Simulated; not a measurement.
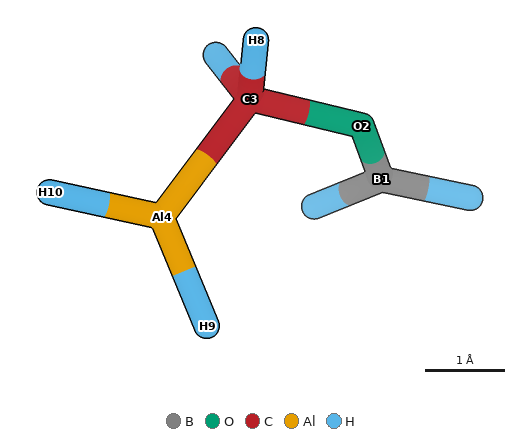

Figure 1. The structure as given in the input (stick view, seen at a tilt; atoms are numbered from 1 in the order of the input). Sticks mark near contacts.

Frequency calculation, with input and output: CH$_{6}$AlBO

CH$_{6}$AlBO, computed with RKS B3LYP/STO-3G.

It belongs to a series of runs on one base structure; here: vibrations at the highest image of the band. Figures and captions count atoms from 1; the log counts them from 0 in places.

**Input**
```yaml
crystal:
  periodic: [false, false, false]
  atoms:
    - { symbol: B, position_ang: [-0.853691, 1.545962, -0.423314] }
    - { symbol: O, position_ang: [-0.256829, 1.069508, 0.683695] }
    - { symbol: C, position_ang: [-0.105755, -0.411124, 0.836117] }
    - { symbol: Al, position_ang: [1.167236, -1.247265, -0.365968] }
    - { symbol: H, position_ang: [-1.252207, 0.844955, -1.281488] }
    - { symbol: H, position_ang: [-0.958048, 2.71336, -0.493079] }
    - { symbol: H, position_ang: [-1.109252, -0.875082, 0.738727] }
    - { symbol: H, position_ang: [0.184475, -0.557097, 1.897676] }
    - { symbol: H, position_ang: [1.897661, -0.408832, -1.369837] }
    - { symbol: H, position_ang: [1.369509, -2.725584, -0.219526] }
basis:
  gaussian: { orbitals: STO-3G }
hamiltonian:
  xc: b3lyp
phonons: {}
```

Hardware: 1 thread of Arm Neoverse V1, 24 GiB of memory available, shared host.

Launched with:
```bash
dft run input.yaml --threads 1 --pin off --max-ram 2048MiB --backend cpu --events-out ev --progress --plain --runs-dir out
```

**What the program printed**
```
Engine: dft, aarch64-unknown-linux-gnu
Functional definition: B3LYP
  parameter a0 = 0.2
  parameter ax = 0.72
  parameter ac = 0.81
  exchange = (1 - a0 - ax)*slater_x + ax*b88_x + a0*exact_x
  correlation = (1 - ac)*vwn_rpa_c + ac*lyp_c
425 factors; integrals over basis functions are off by at most 1.6e-5 eV
mean field evaluation 1: about -10325.8788 eV, gradient 1.9e1 eV
mean field evaluation 2: about -10326.4122 eV, gradient 1.5e1 eV
mean field evaluation 4: about -10327.0923 eV, gradient 4.9e-1 eV
mean field evaluation 8: about -10327.0283 eV, gradient 2.4e-2 eV
mean field -10327.02831127 eV, -379.5112905280 hartree, gradient 1.7e-5 eV, S^2 0.000000; 0 other end points of the search recorded, 0 dependent functions left out
the calculation of the forces begins
reference -10327.02849794 eV, -379.5112973878 hartree; 19, 19 occupied and 11, 11 virtual orbitals, 425 factors
these checks for a lower state are left out or cut short: stability, starts, cluster_reference, orbital_swaps, neighbouring_geometries, increment
425 factors; integrals over basis functions are off by at most 1.6e-5 eV
mean field evaluation 16: about -10327.0282 eV, gradient 6.0e-5 eV
mean field -10327.02823860 eV, -379.5112878575 hartree, gradient 1.8e-6 eV, S^2 0.000000; 0 other end points of the search recorded, 0 dependent functions left out
[... from here on the field's lines of each further geometry are left out, up to the last ...]
the calculation of the forces begins
reference -10327.02847992 eV, -379.5112967256 hartree; 19, 19 occupied and 11, 11 virtual orbitals, 425 factors
these checks for a lower state are left out or cut short: stability, starts, cluster_reference, orbital_swaps, neighbouring_geometries, increment
425 factors; integrals over basis functions are off by at most 1.6e-5 eV
mean field -10327.02831847 eV, -379.5112907924 hartree, gradient 2.4e-6 eV, S^2 0.000000; 0 other end points of the search recorded, 0 dependent functions left out
the calculation of the forces begins
reference -10327.02850514 eV, -379.5112976525 hartree; 19, 19 occupied and 11, 11 virtual orbitals, 425 factors
WARN: phonons: modes at or below zero, which the zero-point energy, F, S and C_V leave out: 1, the lowest at -68.94 cm⁻¹. A minimum has none, and a first-order saddle one
Total energy: -10327.02849794 eV, -379.5112973878 hartree
Atom 0 at    -0.853691     1.545962    -0.423314 Å, force     0.002382     0.001150     0.007352 eV/Å
Atom 1 at    -0.256829     1.069508     0.683695 Å, force    -0.004461     0.001371    -0.005204 eV/Å
Atom 2 at    -0.105755    -0.411124     0.836117 Å, force    -0.001356    -0.003177    -0.000276 eV/Å
Atom 3 at     1.167236    -1.247265    -0.365968 Å, force     0.005058     0.002539     0.005083 eV/Å
Atom 4 at    -1.252207     0.844955    -1.281488 Å, force    -0.002593    -0.004071     0.001502 eV/Å
Atom 5 at    -0.958048     2.713360    -0.493079 Å, force     0.004494     0.000500    -0.005294 eV/Å
Atom 6 at    -1.109252    -0.875082     0.738727 Å, force    -0.001773     0.000652     0.002614 eV/Å
Atom 7 at     0.184475    -0.557097     1.897676 Å, force     0.000719    -0.000208    -0.001567 eV/Å
Atom 8 at     1.897661    -0.408832    -1.369837 Å, force    -0.000880     0.002780     0.000828 eV/Å
Atom 9 at     1.369509    -2.725584    -0.219526 Å, force    -0.001591    -0.001536    -0.005038 eV/Å
Dipole moment:     0.195619    -0.507579     0.080763 e Å
Vibrations: -68.94 128.15 212.22 408.21 539.78 581.87 586.96 762.37 819.63 943.49 1011.97 1094.21 1120.55 1320.66 1358.92 1396.92 1563.15 1662.57 2487.18 2540.79 2932.96 3077.93 3254.98 3360.22 cm⁻¹, zero-point energy 2.056010 eV
```

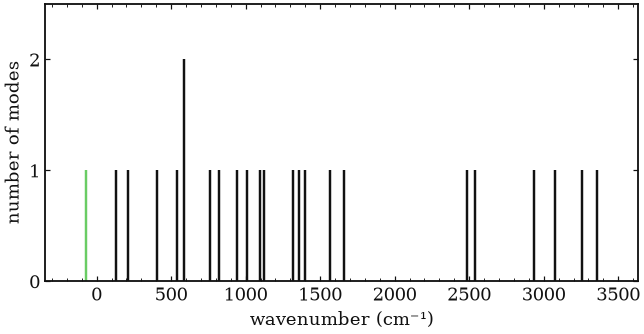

Figure 2. Harmonic vibrational wavenumbers from the force constants; neighbouring modes closer than 16 cm⁻¹ are counted in one stick, and imaginary ones are drawn at negative wavenumbers. 24 modes from 69i to 3360 cm⁻¹, 1 imaginary beyond 8i (69i cm⁻¹): not a clean minimum; so soft a mode can be a shallow saddle, an incomplete relaxation or noise of the force constants.

**Results in brief**

```tsv
quantity	value
outcome	converged
total energy	−10327.0285 eV
mean-field energy	−10327.0285 eV
largest force (length of the vector)	0.008 eV/Å
wall time	68 s
peak memory	0.088 GiB
```
